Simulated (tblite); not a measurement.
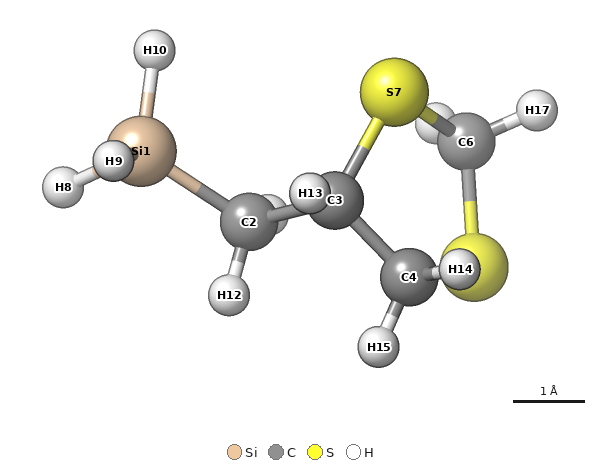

*The input geometry (ball-and-stick view, seen at a tilt; atoms are numbered from 1 in the order of the input).*

Bond lengths as drawn: C–C 1.52 to 1.56 Å, C–H 1.09 to 1.11 Å, C–S 1.80 to 1.82 Å, C–Si 1.87 Å and H–Si 1.48 to 1.49 Å.

Run report: C4H10S2Si, geometry relaxation

System: C4H10S2Si.
Method: GFN2-xTB geometry optimisation, gas phase (tblite 0.8.0).

The input:
```
{"job": {"xc": "GFN2-xTB", "basis": "xTB", "kind": "relax"}, "charge": 0, "multiplicity": 1}
Si    -2.234100     1.178800     0.643800
C     -0.978800     0.261400    -0.388700
C      0.010500    -0.654600     0.396900
C      0.734100    -1.636700    -0.516500
S      2.016100    -0.778500    -1.446300
C      2.418700     0.453100    -0.193500
S      1.317900     0.300600     1.230000
H     -3.193600     1.874600    -0.253800
H     -2.994200     0.213800     1.484000
H     -1.604000     2.196000     1.518800
H     -0.441200     0.977800    -1.007300
H     -1.555600    -0.373600    -1.067900
H     -0.553500    -1.215700     1.165300
H      1.223800    -2.426300     0.086700
H      0.044800    -2.138100    -1.194500
H      2.322500     1.456100    -0.606900
H      3.459700     0.323400     0.138300
```

The first line tells a small driver script what to run in tblite; the rest is the geometry in Å.

Machine: 1 CPU thread, shared host.

Launched with:
```bash
OMP_NUM_THREADS=1 python <driver script> task.json out
```

Log:
```
step      E/eV     max force
  0    -595.15435    1.430
  1    -595.22437    0.524
  2    -595.24302    0.291
  3    -595.24979    0.222
  4    -595.25544    0.165
  5    -595.25880    0.139
  6    -595.26180    0.201
  7    -595.26420    0.155
  8    -595.26606    0.098
  9    -595.26735    0.090
 10    -595.26851    0.093
 11    -595.26972    0.092
 12    -595.27103    0.110
 13    -595.27245    0.112
 14    -595.27412    0.102
 15    -595.27605    0.125
 16    -595.27785    0.093
 17    -595.27909    0.092
 18    -595.27985    0.065
 19    -595.28042    0.059
 20    -595.28102    0.063
 21    -595.28175    0.082
 22    -595.28269    0.092
 23    -595.28379    0.084
 24    -595.28481    0.072
 25    -595.28556    0.061
 26    -595.28610    0.072
 27    -595.28664    0.065
 28    -595.28722    0.070
 29    -595.28769    0.052
 30    -595.28804    0.045
 31    -595.28838    0.044
 32    -595.28878    0.053
 33    -595.28922    0.059
 34    -595.28961    0.042
 35    -595.28998    0.061
 36    -595.29042    0.080
 37    -595.29109    0.089
 38    -595.29196    0.075
 39    -595.29280    0.082
 40    -595.29345    0.065
 41    -595.29397    0.061
 42    -595.29457    0.075
 43    -595.29529    0.074
 44    -595.29604    0.090
 45    -595.29672    0.064
 46    -595.29734    0.067
 47    -595.29793    0.065
 48    -595.29842    0.064
 49    -595.29876    0.050
 50    -595.29900    0.039
 51    -595.29922    0.039
 52    -595.29944    0.046
 53    -595.29965    0.048
 54    -595.29983    0.032
 55    -595.29999    0.037
 56    -595.30017    0.036
 57    -595.30036    0.048
 58    -595.30054    0.038
 59    -595.30066    0.024
 60    -595.30072    0.018
 61    -595.30077    0.017
 62    -595.30081    0.021
 63    -595.30086    0.020
 64    -595.30090    0.015
 65    -595.30094    0.019
 66    -595.30100    0.019
 67    -595.30108    0.023
 68    -595.30118    0.025
 69    -595.30128    0.026
 70    -595.30138    0.028
 71    -595.30153    0.034
 72    -595.30178    0.053
 73    -595.30217    0.064
 74    -595.30253    0.048
 75    -595.30273    0.029
 76    -595.30287    0.026
 77    -595.30295    0.023
 78    -595.30309    0.028
 79    -595.30322    0.030
 80    -595.30332    0.028
 81    -595.30343    0.031
 82    -595.30359    0.034
 83    -595.30384    0.043
 84    -595.30418    0.050
 85    -595.30454    0.052
 86    -595.30493    0.063
 87    -595.30546    0.068
 88    -595.30629    0.095
 89    -595.30736    0.135
 90    -595.30814    0.144
 91    -595.30965    0.076
 92    -595.31051    0.071
 93    -595.31133    0.077
 94    -595.31245    0.096
 95    -595.31373    0.082
 96    -595.31484    0.093
 97    -595.31548    0.086
 98    -595.31624    0.108
 99    -595.31696    0.057
100    -595.31791    0.050
101    -595.31854    0.058
102    -595.31915    0.053
103    -595.31963    0.046
104    -595.31999    0.050
105    -595.32018    0.036
106    -595.32032    0.026
107    -595.32040    0.019
108    -595.32046    0.023
109    -595.32053    0.026
110    -595.32058    0.017
111    -595.32063    0.013
112    -595.32067    0.015
113    -595.32072    0.018
114    -595.32075    0.017
115    -595.32078    0.011
116    -595.32082    0.011
117    -595.32085    0.011
118    -595.32088    0.010
119    -595.32091    0.012
120    -595.32094    0.014
121    -595.32098    0.013
122    -595.32102    0.010
123    -595.32105    0.011
124    -595.32108    0.012
125    -595.32112    0.018
126    -595.32117    0.024
127    -595.32123    0.023
128    -595.32128    0.020
129    -595.32134    0.019
130    -595.32142    0.021
131    -595.32153    0.032
132    -595.32165    0.033
133    -595.32176    0.029
134    -595.32185    0.023
135    -595.32193    0.022
136    -595.32202    0.028
137    -595.32211    0.024
138    -595.32217    0.017
139    -595.32220    0.012
140    -595.32222    0.012
141    -595.32224    0.010
142    -595.32225    0.005
143    -595.32225    0.004
144    -595.32226    0.004
145    -595.32226    0.003
```

Trajectory as extended XYZ (Å, eV, eV/Å), 12 frames, from step=0 to step=145:
```
17
Properties=species:S:1:pos:R:3:forces:R:3 step=0 energy=-595.15435
Si   -2.2341    1.1788    0.6438   -0.8460   0.7110   0.9070
C    -0.9788    0.2614   -0.3887    0.6270  -0.7710   0.0380
C     0.0105   -0.6546    0.3969   -0.7870   0.3490  -0.6630
C     0.7341   -1.6367   -0.5165   -0.0510  -0.5930   0.7880
S     2.0161   -0.7785   -1.4463    0.0220  -0.0640  -0.6660
C     2.4187    0.4531   -0.1935    0.4360   0.2960   0.2220
S     1.3179    0.3006    1.2300   -0.1940  -0.0910   0.4700
H    -3.1936    1.8746   -0.2538    0.3030  -0.2230   0.1580
H    -2.9942    0.2138    1.4840    0.2440   0.2030  -0.2330
H    -1.6040    2.1960    1.5188   -0.0890  -0.2910  -0.2190
H    -0.4412    0.9778   -1.0073    0.2280  -0.1390  -0.0600
H    -1.5556   -0.3736   -1.0679    0.1880  -0.0810  -0.0800
H    -0.5535   -1.2157    1.1653    0.3450   0.2860  -0.1870
H     1.2238   -2.4263    0.0867   -0.1130   0.3040  -0.1430
H     0.0448   -2.1381   -1.1945    0.0710   0.1640  -0.1760
H     2.3225    1.4561   -0.6069   -0.0680   0.0050  -0.1790
H     3.4597    0.3234    0.1383   -0.3180  -0.0660   0.0210
17
Properties=species:S:1:pos:R:3:forces:R:3 step=13 energy=-595.27245
Si   -2.2258    1.1940    0.6736    0.0100   0.0160  -0.0080
C    -0.9735    0.2455   -0.4030    0.0040  -0.0380  -0.0170
C    -0.0253   -0.6496    0.3774    0.0120   0.0230  -0.0460
C     0.7221   -1.6421   -0.4978    0.0260  -0.0290   0.0180
S     1.9693   -0.7507   -1.4811   -0.0340   0.0630   0.0860
C     2.3902    0.4678   -0.1871   -0.0180   0.0130   0.0250
S     1.2741    0.3069    1.2449   -0.0090  -0.0220  -0.0580
H    -3.1458    1.8539   -0.2473   -0.0330   0.0540  -0.0410
H    -2.9554    0.2224    1.4871    0.0000  -0.0520   0.0310
H    -1.5694    2.1706    1.5316    0.0720   0.0280   0.0270
H    -0.3938    0.9337   -1.0223   -0.0070  -0.0270   0.0240
H    -1.5308   -0.3892   -1.0972   -0.0190  -0.0020  -0.0140
H    -0.5533   -1.1857    1.1734    0.0100   0.0140  -0.0850
H     1.2304   -2.3908    0.1107    0.0450  -0.0250  -0.0010
H     0.0709   -2.1357   -1.2180   -0.0390  -0.0220   0.0560
H     2.3024    1.4624   -0.6238    0.0140  -0.0080   0.0320
H     3.4066    0.2986    0.1677   -0.0340   0.0130  -0.0290
17
Properties=species:S:1:pos:R:3:forces:R:3 step=26 energy=-595.28610
Si   -2.1872    1.2035    0.6676   -0.0150   0.0120   0.0020
C    -0.9863    0.2220   -0.4345   -0.0020   0.0070  -0.0130
C    -0.0508   -0.6674    0.3629    0.0190  -0.0130   0.0030
C     0.7318   -1.6473   -0.4888    0.0290  -0.0200  -0.0210
S     1.9073   -0.6894   -1.4949    0.0060  -0.0200  -0.0220
C     2.3463    0.4873   -0.1725   -0.0090   0.0020   0.0240
S     1.2202    0.3047    1.2477   -0.0240   0.0400   0.0550
H    -3.1086    1.9098   -0.2196   -0.0150   0.0160  -0.0040
H    -2.9006    0.2213    1.4876   -0.0240   0.0260   0.0210
H    -1.4596    2.1459    1.5109    0.0100   0.0030   0.0110
H    -0.3971    0.8972   -1.0561    0.0230   0.0040  -0.0190
H    -1.5519   -0.4060   -1.1271   -0.0340  -0.0290   0.0230
H    -0.5917   -1.2098    1.1425   -0.0120  -0.0040   0.0000
H     1.2953   -2.3485    0.1283    0.0210  -0.0140   0.0110
H     0.0870   -2.1990   -1.1704    0.0230   0.0020  -0.0480
H     2.2828    1.4954   -0.5792   -0.0120   0.0040   0.0000
H     3.3560    0.2923    0.1843    0.0180  -0.0140  -0.0230
17
Properties=species:S:1:pos:R:3:forces:R:3 step=39 energy=-595.29280
Si   -2.1618    1.2292    0.6656    0.0120  -0.0220  -0.0090
C    -1.0108    0.1847   -0.4443   -0.0310   0.0260   0.0000
C    -0.0607   -0.6968    0.3477   -0.0260   0.0440   0.0080
C     0.7581   -1.6512   -0.5012    0.0140   0.0180  -0.0210
S     1.9042   -0.6547   -1.4986    0.0470   0.0670  -0.0080
C     2.3268    0.5052   -0.1536   -0.0120  -0.0260   0.0190
S     1.1841    0.2976    1.2534   -0.0410   0.0000  -0.0040
H    -3.0826    1.9650   -0.2010    0.0460   0.0020  -0.0250
H    -2.9206    0.3066    1.5129    0.0060  -0.0280   0.0100
H    -1.3890    2.1422    1.5019    0.0130   0.0120  -0.0260
H    -0.4290    0.8273   -1.1086   -0.0130  -0.0010   0.0110
H    -1.6149   -0.4537   -1.0952    0.0050  -0.0200   0.0410
H    -0.6026   -1.2560    1.1143    0.0170  -0.0090   0.0250
H     1.3444   -2.3272    0.1229   -0.0030  -0.0340   0.0030
H     0.1479   -2.2259   -1.1950   -0.0330  -0.0020  -0.0090
H     2.2669    1.5221   -0.5413   -0.0020  -0.0480   0.0030
H     3.3327    0.2975    0.2086    0.0000   0.0220  -0.0190
17
Properties=species:S:1:pos:R:3:forces:R:3 step=52 energy=-595.29944
Si   -2.1340    1.2468    0.6686    0.0080   0.0050  -0.0090
C    -1.0486    0.1350   -0.4368    0.0120  -0.0030  -0.0010
C    -0.0665   -0.7212    0.3412    0.0110  -0.0190  -0.0050
C     0.7751   -1.6424   -0.5261    0.0040   0.0120  -0.0150
S     1.9178   -0.6072   -1.4934   -0.0390  -0.0250   0.0010
C     2.3110    0.5259   -0.1234   -0.0030   0.0080   0.0150
S     1.1467    0.2966    1.2609   -0.0130  -0.0170   0.0170
H    -2.9973    2.0085   -0.2334   -0.0200  -0.0050   0.0050
H    -2.9237    0.3768    1.5437    0.0060   0.0060  -0.0090
H    -1.3149    2.1531    1.4667    0.0030   0.0030  -0.0040
H    -0.4974    0.7451   -1.1551    0.0130  -0.0120  -0.0090
H    -1.6893   -0.5284   -1.0241    0.0080  -0.0060   0.0080
H    -0.5864   -1.3079    1.1033    0.0060   0.0070   0.0110
H     1.3659   -2.3299    0.0838   -0.0260   0.0100  -0.0230
H     0.1727   -2.2048   -1.2386    0.0060   0.0100   0.0150
H     2.2497    1.5452   -0.5002    0.0070   0.0150   0.0080
H     3.3122    0.3208    0.2514    0.0170   0.0120  -0.0060
17
Properties=species:S:1:pos:R:3:forces:R:3 step=65 energy=-595.30094
Si   -2.1215    1.2571    0.6599    0.0010   0.0000   0.0010
C    -1.0506    0.1205   -0.4336   -0.0010  -0.0030  -0.0010
C    -0.0658   -0.7311    0.3460   -0.0010   0.0050   0.0020
C     0.7746   -1.6391   -0.5346   -0.0080   0.0000   0.0070
S     1.9090   -0.5871   -1.4912    0.0080   0.0040   0.0020
C     2.3052    0.5343   -0.1098   -0.0130  -0.0040   0.0000
S     1.1446    0.2819    1.2739    0.0080  -0.0040   0.0110
H    -2.9935    2.0133   -0.2390    0.0020  -0.0090  -0.0010
H    -2.9134    0.3997    1.5456    0.0090   0.0080   0.0040
H    -1.2899    2.1652    1.4428   -0.0030   0.0060  -0.0070
H    -0.5021    0.7072   -1.1734    0.0000   0.0080   0.0100
H    -1.7018   -0.5528   -0.9975   -0.0040   0.0010  -0.0060
H    -0.5826   -1.3211    1.1077    0.0030  -0.0040  -0.0090
H     1.3665   -2.3364    0.0609    0.0000  -0.0030  -0.0040
H     0.1678   -2.1895   -1.2521    0.0090  -0.0060  -0.0030
H     2.2356    1.5585   -0.4733    0.0060  -0.0070   0.0010
H     3.3108    0.3315    0.2566   -0.0160   0.0070  -0.0070
17
Properties=species:S:1:pos:R:3:forces:R:3 step=79 energy=-595.30322
Si   -2.0911    1.2792    0.6542    0.0040   0.0040   0.0040
C    -1.0490    0.1023   -0.4244   -0.0060   0.0060  -0.0030
C    -0.0718   -0.7665    0.3447    0.0020  -0.0040  -0.0020
C     0.7796   -1.6467   -0.5540    0.0120   0.0090  -0.0180
S     1.8986   -0.5561   -1.4879    0.0090  -0.0140   0.0250
C     2.2696    0.5441   -0.0819   -0.0010   0.0130   0.0180
S     1.1301    0.2241    1.3050    0.0100   0.0010  -0.0010
H    -2.9959    1.9746   -0.2628    0.0010  -0.0060   0.0160
H    -2.8476    0.4726    1.6142    0.0140  -0.0010   0.0010
H    -1.2457    2.2432    1.3527   -0.0030  -0.0110  -0.0120
H    -0.4937    0.6794   -1.1669   -0.0040  -0.0030  -0.0140
H    -1.7155   -0.5596   -0.9835   -0.0060   0.0030  -0.0080
H    -0.5923   -1.3791    1.0850   -0.0090   0.0030   0.0050
H     1.3833   -2.3478    0.0252   -0.0130   0.0060  -0.0010
H     0.1827   -2.1906   -1.2846   -0.0040  -0.0020   0.0010
H     2.1682    1.5747   -0.4179   -0.0060   0.0000  -0.0130
H     3.2835    0.3642    0.2716    0.0020  -0.0040   0.0020
17
Properties=species:S:1:pos:R:3:forces:R:3 step=92 energy=-595.31051
Si   -2.0168    1.3072    0.6483    0.0060   0.0030   0.0130
C    -1.0529    0.0881   -0.4575    0.0020  -0.0090   0.0120
C    -0.0949   -0.8033    0.3115   -0.0180  -0.0020   0.0020
C     0.7836   -1.6621   -0.5802   -0.0290  -0.0070   0.0100
S     1.9591   -0.5617   -1.4268    0.0480  -0.0080  -0.0150
C     2.2101    0.5675   -0.0123   -0.0020   0.0080  -0.0120
S     1.0839    0.1385    1.3479   -0.0320   0.0170  -0.0150
H    -3.0520    1.8946   -0.2068    0.0260  -0.0040   0.0490
H    -2.6146    0.5552    1.7568    0.0270   0.0350  -0.0550
H    -1.1212    2.3445    1.1578   -0.0420  -0.0090  -0.0170
H    -0.5018    0.6343   -1.2265    0.0230  -0.0050   0.0320
H    -1.7569   -0.5573   -0.9893    0.0070  -0.0110   0.0100
H    -0.6439   -1.4330    1.0164    0.0010  -0.0060   0.0030
H     1.3471   -2.3920    0.0042    0.0060   0.0020  -0.0190
H     0.2113   -2.1715   -1.3537   -0.0030  -0.0090  -0.0100
H     2.0215    1.5836   -0.3552   -0.0120   0.0110   0.0090
H     3.2315    0.4793    0.3541   -0.0090  -0.0060   0.0010
17
Properties=species:S:1:pos:R:3:forces:R:3 step=105 energy=-595.32018
Si   -1.8769    1.3547    0.6326   -0.0070  -0.0010  -0.0090
C    -1.0574    0.0470   -0.4916   -0.0100   0.0050   0.0060
C    -0.1301   -0.8808    0.2700   -0.0020   0.0070   0.0090
C     0.7942   -1.6859   -0.6244    0.0080   0.0160  -0.0020
S     2.0480   -0.5579   -1.3211   -0.0010   0.0180   0.0300
C     2.0865    0.6053    0.0943    0.0070  -0.0080  -0.0310
S     0.9775    0.0306    1.4058    0.0180  -0.0190  -0.0240
H    -3.0890    1.7944   -0.0600    0.0030   0.0120   0.0010
H    -2.2166    0.7374    1.9133    0.0060   0.0000  -0.0070
H    -0.9760    2.4904    0.8234    0.0030  -0.0130   0.0040
H    -0.4949    0.5427   -1.2859   -0.0050  -0.0110   0.0060
H    -1.8182   -0.5626   -0.9842    0.0090   0.0100  -0.0040
H    -0.7039   -1.5482    0.9177   -0.0040  -0.0090   0.0000
H     1.3117   -2.4665   -0.0648    0.0020  -0.0020   0.0020
H     0.2653   -2.1263   -1.4686   -0.0090  -0.0130   0.0090
H     1.7747    1.5868   -0.2611   -0.0010  -0.0020   0.0040
H     3.0979    0.6509    0.4932   -0.0170   0.0100   0.0090
17
Properties=species:S:1:pos:R:3:forces:R:3 step=118 energy=-595.32088
Si   -1.8660    1.3582    0.6274    0.0000   0.0080   0.0030
C    -1.0667    0.0347   -0.4916    0.0030   0.0010   0.0060
C    -0.1340   -0.8892    0.2689    0.0010  -0.0040  -0.0020
C     0.7991   -1.6831   -0.6267   -0.0030  -0.0080   0.0060
S     2.0368   -0.5384   -1.3242   -0.0010  -0.0070  -0.0070
C     2.0749    0.6120    0.0986   -0.0040   0.0050   0.0030
S     0.9692    0.0229    1.4069    0.0080  -0.0010   0.0050
H    -3.0658    1.8293   -0.0663    0.0050  -0.0050   0.0020
H    -2.2141    0.7462    1.9082   -0.0050   0.0020  -0.0050
H    -0.9416    2.4746    0.8187    0.0020  -0.0030   0.0050
H    -0.5093    0.5211   -1.2950   -0.0030  -0.0060  -0.0030
H    -1.8340   -0.5759   -0.9719    0.0030   0.0050  -0.0050
H    -0.7027   -1.5644    0.9134   -0.0020   0.0030  -0.0030
H     1.3291   -2.4543   -0.0656   -0.0010  -0.0050   0.0030
H     0.2730   -2.1361   -1.4661    0.0060   0.0070  -0.0030
H     1.7604    1.5958   -0.2475   -0.0070   0.0040   0.0000
H     3.0847    0.6587    0.5013   -0.0030   0.0030  -0.0040
17
Properties=species:S:1:pos:R:3:forces:R:3 step=131 energy=-595.32153
Si   -1.8404    1.3653    0.6272   -0.0090  -0.0020   0.0000
C    -1.0632    0.0274   -0.4891   -0.0030  -0.0030   0.0010
C    -0.1342   -0.9029    0.2670    0.0050   0.0160   0.0270
C     0.8025   -1.6889   -0.6301    0.0040   0.0020  -0.0010
S     2.0429   -0.5377   -1.3132    0.0180   0.0120   0.0120
C     2.0471    0.6231    0.1046    0.0050  -0.0060  -0.0230
S     0.9674   -0.0001    1.4148   -0.0120   0.0030   0.0170
H    -3.0289    1.8472   -0.0768   -0.0060   0.0150  -0.0010
H    -2.2076    0.7659    1.9077   -0.0010  -0.0080   0.0040
H    -0.8990    2.4660    0.8205    0.0070   0.0110   0.0020
H    -0.5099    0.5025   -1.3018    0.0020   0.0000  -0.0020
H    -1.8423   -0.5768   -0.9577   -0.0030  -0.0040  -0.0130
H    -0.7055   -1.5807    0.9056   -0.0070  -0.0120   0.0020
H     1.3295   -2.4640   -0.0724    0.0110  -0.0150   0.0040
H     0.2818   -2.1344   -1.4760   -0.0100  -0.0080  -0.0180
H     1.6971    1.5937   -0.2450   -0.0060   0.0020   0.0000
H     3.0557    0.7065    0.5034    0.0050  -0.0010  -0.0100
17
Properties=species:S:1:pos:R:3:forces:R:3 step=145 energy=-595.32226
Si   -1.8417    1.3630    0.6324   -0.0010   0.0010   0.0020
C    -1.0527    0.0334   -0.4865    0.0010  -0.0010   0.0010
C    -0.1286   -0.9003    0.2729    0.0000  -0.0020  -0.0020
C     0.8006   -1.6965   -0.6248    0.0000   0.0000   0.0000
S     2.0640   -0.5639   -1.3009    0.0000  -0.0020  -0.0010
C     2.0400    0.6267    0.0906   -0.0010   0.0010   0.0010
S     0.9796    0.0007    1.4149    0.0010   0.0010   0.0000
H    -3.0081    1.8753   -0.0877   -0.0010   0.0010   0.0000
H    -2.2407    0.7402    1.8927   -0.0010   0.0000   0.0000
H    -0.8954    2.4520    0.8685    0.0010  -0.0010  -0.0020
H    -0.4929    0.5134   -1.2919    0.0000   0.0010   0.0000
H    -1.8263   -0.5692   -0.9670    0.0000   0.0010   0.0010
H    -0.7043   -1.5740    0.9125    0.0000   0.0000   0.0000
H     1.3150   -2.4820   -0.0689   -0.0010   0.0010  -0.0010
H     0.2749   -2.1317   -1.4739    0.0010   0.0000   0.0010
H     1.6615    1.5805   -0.2756    0.0000   0.0000  -0.0010
H     3.0480    0.7447    0.4814    0.0000   0.0000   0.0000
```

Results in brief:

| quantity | value |
| --- | --- |
| outcome | converged |
| total energy | −595.3223 eV |
| wall time | 1.1 s |
| peak memory | 0.18 GiB |

Hardware: one thread of Arm Neoverse V1. The machine was shared with other jobs.
